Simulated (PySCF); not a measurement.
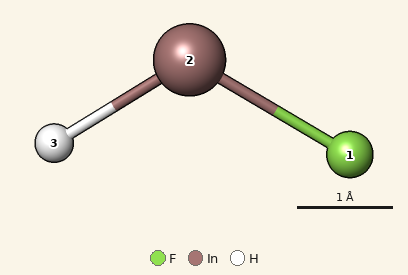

Figure 1. The structure as given in the input (ball-and-stick view, seen at a tilt; atoms are numbered from 1 in the order of the input). Sticks mark near contacts. Bond lengths as drawn: F–In 1.97 Å and H–In 1.78 Å.

**InHF: polarizability calculation**

The run: polarizability calculation of InHF, multiplicity 2, SMILES [F][InH]. Method and program: HF/TZP, UHF (PySCF 2.14.0).

The run did not end well. The geometry comes from this level: PBE0-D4/def2-TZVP.

### Output
```
PySCF version 2.14.0

[INPUT] num. atoms = 3
[INPUT] num. electrons = 59
[INPUT] charge = 0
[INPUT] spin (= nelec alpha-beta = 2S) = 1
[INPUT] symmetry False subgroup None
[INPUT] Mole.unit = bohr
[INPUT] Symbol           X                Y                Z      unit          X                Y                Z       unit  Magmom
[INPUT]  1 F      1.088400045522   0.989499999864   0.694300080284 AA    2.056778000000   1.869884000000   1.312037000000 Bohr   0.0
[INPUT]  2 In    -0.522500052873   0.355100133970  -0.244800023658 AA   -0.987382000000   0.671042000000  -0.462605000000 Bohr   0.0
[INPUT]  3 H     -0.576899999332  -1.409400000020  -0.462799867468 AA   -1.090183000000  -2.663380000000  -0.874565000000 Bohr   0.0

nuclear repulsion = 134.577506505405
number of shells = 40
number of NR pGTOs = 197
number of NR cGTOs = 118
basis = tzp
ecp = {}

******** <class 'pyscf.scf.uhf.UHF'> ********
method = UHF
initial guess = minao
damping factor = 0
level_shift factor = 0
DIIS = <class 'pyscf.scf.diis.EDIIS'>
diis_start_cycle = 1
diis_space = 8
diis_damp = 0
SCF conv_tol = 1e-09
SCF conv_tol_grad = None
SCF max_cycles = 50
direct_scf = True
direct_scf_tol = 1e-13
number electrons alpha = 30  beta = 29
Set gradient conv threshold to 3.16228e-05
init E= -5811.01236308825
  alpha nocc = 30  HOMO = -0.338379636739088  LUMO = -0.176345283054552
  beta  nocc = 29  HOMO = -0.644474783856522  LUMO = -0.338379636739088

WARN: HOMO -0.338379636739088 >= LUMO -0.338379636739088

cycle= 1 E= -5835.13061710905  delta_E= -24.1  |g|= 1.01  |ddm|= 2.12
  alpha nocc = 30  HOMO = -0.297538874339956  LUMO = 0.0358684413137591
  beta  nocc = 29  HOMO = -0.362000274999895  LUMO = -0.0229817368508247
  HOMO = -0.29753887434  LUMO = -0.0229817368508  gap/eV = 7.47108
cycle= 2 E= -5835.19419415835  delta_E= -0.0636  |g|= 0.382  |ddm|= 0.674
  alpha nocc = 30  HOMO = -0.334938139748286  LUMO = 0.0295898227906806
  beta  nocc = 29  HOMO = -0.442284733580767  LUMO = -0.0200782688117644
  HOMO = -0.334938139748  LUMO = -0.0200782688118  gap/eV = 8.56777
cycle= 3 E= -5835.23511138465  delta_E= -0.0409  |g|= 0.0615  |ddm|= 0.205
  alpha nocc = 30  HOMO = -0.334938140653496  LUMO = 0.0295898225214311
  beta  nocc = 29  HOMO = -0.442284734676407  LUMO = -0.0200782687505539
  HOMO = -0.334938140653  LUMO = -0.0200782687506  gap/eV = 8.56777
cycle= 4 E= -5835.23511138439  delta_E= 2.59e-10  |g|= 0.0615  |ddm|= 7.53e-09
  alpha nocc = 30  HOMO = -0.34806232253026  LUMO = 0.0263222370136578
  beta  nocc = 29  HOMO = -0.451632388233538  LUMO = -0.0164628096397523
  HOMO = -0.34806232253  LUMO = -0.0164628096398  gap/eV = 9.02328
cycle= 5 E= -5835.23735509616  delta_E= -0.00224  |g|= 0.0524  |ddm|= 0.108
  alpha nocc = 30  HOMO = -0.348062322577784  LUMO = 0.0263222368916591
  beta  nocc = 29  HOMO = -0.45163238888978  LUMO = -0.0164628099119353
  HOMO = -0.348062322578  LUMO = -0.0164628099119  gap/eV = 9.02328
cycle= 6 E= -5835.23735509547  delta_E= 6.88e-10  |g|= 0.0524  |ddm|= 1.1e-08
  alpha nocc = 30  HOMO = -0.348816786244713  LUMO = 0.0275459023707816
  beta  nocc = 29  HOMO = -0.451173786438024  LUMO = -0.0127702906956884
  HOMO = -0.348816786245  LUMO = -0.0127702906957  gap/eV = 9.14429
cycle= 7 E= -5835.23831318665  delta_E= -0.000958  |g|= 0.0372  |ddm|= 0.0485
  alpha nocc = 30  HOMO = -0.348816786157981  LUMO = 0.0275459018869859
  beta  nocc = 29  HOMO = -0.451173788005212  LUMO = -0.0127702919958432
  HOMO = -0.348816786158  LUMO = -0.0127702919958  gap/eV = 9.14429
cycle= 8 E= -5835.23831318549  delta_E= 1.16e-09  |g|= 0.0372  |ddm|= 2.81e-08
  alpha nocc = 30  HOMO = -0.34881678617665  LUMO = 0.027545901991392
  beta  nocc = 29  HOMO = -0.451173787669919  LUMO = -0.0127702917174946
  HOMO = -0.348816786177  LUMO = -0.0127702917175  gap/eV = 9.14429
cycle= 9 E= -5835.23831318572  delta_E= -2.31e-10  |g|= 0.0372  |ddm|= 6.01e-09
  alpha nocc = 30  HOMO = -0.348816786163767  LUMO = 0.0275459019181423
  beta  nocc = 29  HOMO = -0.451173787902563  LUMO = -0.0127702919107493
  HOMO = -0.348816786164  LUMO = -0.0127702919107  gap/eV = 9.14429
cycle= 10 E= -5835.23831318556  delta_E= 1.62e-10  |g|= 0.0372  |ddm|= 4.17e-09
  alpha nocc = 30  HOMO = -0.350381163210061  LUMO = 0.0281895232922631
  beta  nocc = 29  HOMO = -0.449685804289285  LUMO = -0.010016231392846
  HOMO = -0.35038116321  LUMO = -0.0100162313928  gap/eV = 9.26180
[... cycles 11 to 40 left out ...]
cycle= 41 E= -5835.23943929211  delta_E= -5.87e-08  |g|= 0.000359  |ddm|= 0.000163
  alpha nocc = 30  HOMO = -0.352116884160667  LUMO = 0.0291719532059553
  beta  nocc = 29  HOMO = -0.453495700970467  LUMO = -0.00774551519167077
  HOMO = -0.352116884161  LUMO = -0.00774551519167  gap/eV = 9.37082
cycle= 42 E= -5835.23943937919  delta_E= -8.71e-08  |g|= 0.000337  |ddm|= 0.000256
  alpha nocc = 30  HOMO = -0.352110780912122  LUMO = 0.0291771305784629
  beta  nocc = 29  HOMO = -0.453509480836012  LUMO = -0.00775041254091402
  HOMO = -0.352110780912  LUMO = -0.00775041254091  gap/eV = 9.37052
cycle= 43 E= -5835.23943951602  delta_E= -1.37e-07  |g|= 0.000304  |ddm|= 0.000439
  alpha nocc = 30  HOMO = -0.352108061468748  LUMO = 0.029179445058851
  beta  nocc = 29  HOMO = -0.45351607928039  LUMO = -0.00775230728261822
  HOMO = -0.352108061469  LUMO = -0.00775230728262  gap/eV = 9.37040
cycle= 44 E= -5835.23943956996  delta_E= -5.39e-08  |g|= 0.000289  |ddm|= 0.000188
  alpha nocc = 30  HOMO = -0.352105006469227  LUMO = 0.0291820438994175
  beta  nocc = 29  HOMO = -0.453523651109565  LUMO = -0.00775432954617905
  HOMO = -0.352105006469  LUMO = -0.00775432954618  gap/eV = 9.37026
cycle= 45 E= -5835.23943962657  delta_E= -5.66e-08  |g|= 0.000272  |ddm|= 0.000208
  alpha nocc = 30  HOMO = -0.352099594130731  LUMO = 0.0291866457812817
  beta  nocc = 29  HOMO = -0.453537402376707  LUMO = -0.00775768824387169
  HOMO = -0.352099594131  LUMO = -0.00775768824387  gap/eV = 9.37002
cycle= 46 E= -5835.2394397171  delta_E= -9.05e-08  |g|= 0.000243  |ddm|= 0.000361
  alpha nocc = 30  HOMO = -0.352098136907758  LUMO = 0.0291878644736114
  beta  nocc = 29  HOMO = -0.453540909151051  LUMO = -0.00775868530848123
  HOMO = -0.352098136908  LUMO = -0.00775868530848  gap/eV = 9.36995
cycle= 47 E= -5835.23943973992  delta_E= -2.28e-08  |g|= 0.000236  |ddm|= 9.79e-05
  alpha nocc = 30  HOMO = -0.352094893107672  LUMO = 0.0291905811623925
  beta  nocc = 29  HOMO = -0.453548778225747  LUMO = -0.00776087026982419
  HOMO = -0.352094893108  LUMO = -0.00776087026982  gap/eV = 9.36981
cycle= 48 E= -5835.23943978803  delta_E= -4.81e-08  |g|= 0.000219  |ddm|= 0.000217
  alpha nocc = 30  HOMO = -0.352092505300577  LUMO = 0.0291925586030521
  beta  nocc = 29  HOMO = -0.453554347935644  LUMO = -0.00776258539197627
  HOMO = -0.352092505301  LUMO = -0.00776258539198  gap/eV = 9.36969
cycle= 49 E= -5835.23943982141  delta_E= -3.34e-08  |g|= 0.000206  |ddm|= 0.000161
  alpha nocc = 30  HOMO = -0.352090156319974  LUMO = 0.029194495742189
  beta  nocc = 29  HOMO = -0.453559772435668  LUMO = -0.00776429349183694
  HOMO = -0.35209015632  LUMO = -0.00776429349184  gap/eV = 9.36958
cycle= 50 E= -5835.23943985226  delta_E= -3.08e-08  |g|= 0.000194  |ddm|= 0.000158
```

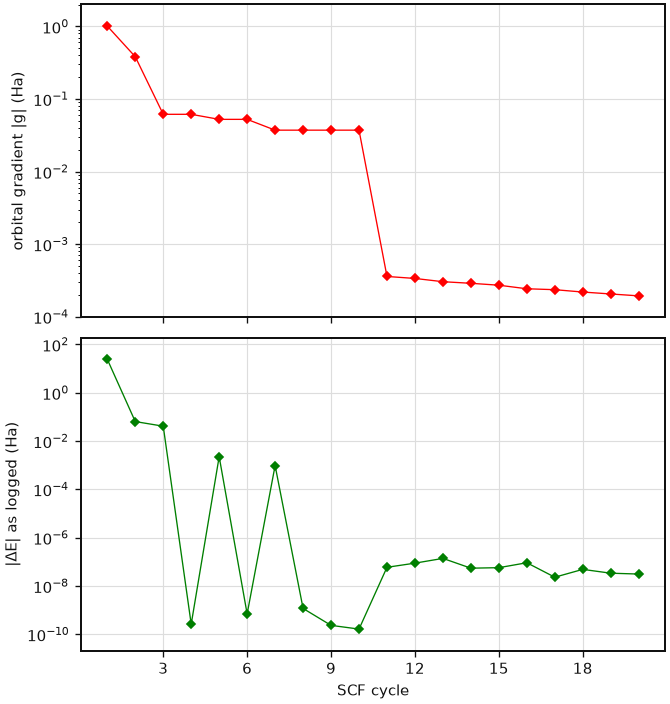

Figure 2. Convergence of the self-consistent field: orbital gradient |g| and size of the energy change against the SCF cycle. All cycles printed in the log are drawn one after another.

```
SCF not converged.
SCF energy = -5835.23943985226 after 50 cycles  <S^2> = 0.77451579  2S+1 = 2.0243673
E(HF) = -5835.239439852
Isotropic polarizability 34.0307946125
Polarizability anisotropy 8.54666464925
isotropic polarizability 34.0308 bohr^3
```

The run was set up as follows.

### The input (job.py)
```python
# [F][InH]
import numpy
from pyscf import gto, scf
from pyscf.prop.polarizability import uhf

mol = gto.M(
    atom='''
F      2.056778     1.869884     1.312037
In    -0.987382     0.671042    -0.462605
H     -1.090183    -2.663380    -0.874565
''',
    spin=1,
    unit='bohr',
    basis='tzp',
    verbose=4,
    charge=0,
    max_memory=1860,
)

calc0 = mol.UHF()
calc0.DIIS = scf.EDIIS
calc0.kernel()

etot = calc0.e_tot
print('E(%s) = %.9f' % ('HF', etot))
pol = uhf.Polarizability(calc0)
alpha = pol.polarizability()
print('isotropic polarizability %.4f bohr^3' % (numpy.trace(alpha) / 3))
alpha_w = pol.polarizability_with_freq(freq=0.0774)
beta = pol.hyper_polarizability()
```

Launch command:
```bash
OMP_NUM_THREADS=1 python job.py
```

### Outcome

```csv
quantity,value
outcome,not converged
total energy,−5835.239440 hartree
basis functions,118
⟨S²⟩,0.775
dipole moment,3.27 D
hardware,"1 thread of Arm Neoverse V1, 24 GiB of memory available, shared host"
wall time,49 s
peak memory,0.32 GiB
```

### What went wrong

Settings noted for this run: tied set to false; solver set to EDIIS (from DIIS). The run did not converge. Its last values aren't those of a finished run. The SCF reached its limit of 50 cycles. Also noted for this run: the logged alpha LUMO, the gap or both are in doubt; no relativistic term for heavy atoms.
